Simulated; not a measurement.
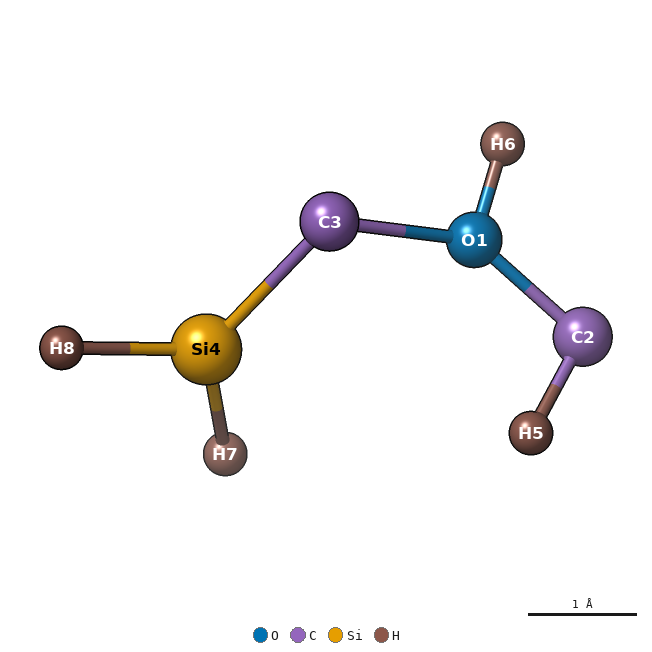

The atoms are numbered. Computed geometry: PBE-D4/def2-SVP optimisation. No frequency run is at hand to confirm it as a minimum.

### Describe the coordination of atom 4.

Si4 has 3 neighbours (C3 at 1.76, H7 at 1.51, H8 at 1.49 Å); the arrangement is trigonal planar.

### Describe the coordination of atom 2.

C2 has 2 neighbours (O1 at 1.36, H5 at 1.13 Å); the arrangement is bent.

### What is the geometry at C3?

C3 has 2 neighbours (O1 at 1.55, Si4 at 1.76 Å); the arrangement is bent.

### Describe the coordination of atom 1.

O1 has 3 neighbours (C2 at 1.36, C3 at 1.55, H6 at 0.99 Å); the arrangement is trigonal planar.

### What is the dihedral angle C2–O1–C3–Si4?

66° in size, that is gauche.

Timing: the calculation behind this (8 atoms in its input) took 22 s of wall time on 2 threads of Arm Neoverse V2. The host was shared with other jobs. The program was a development build.
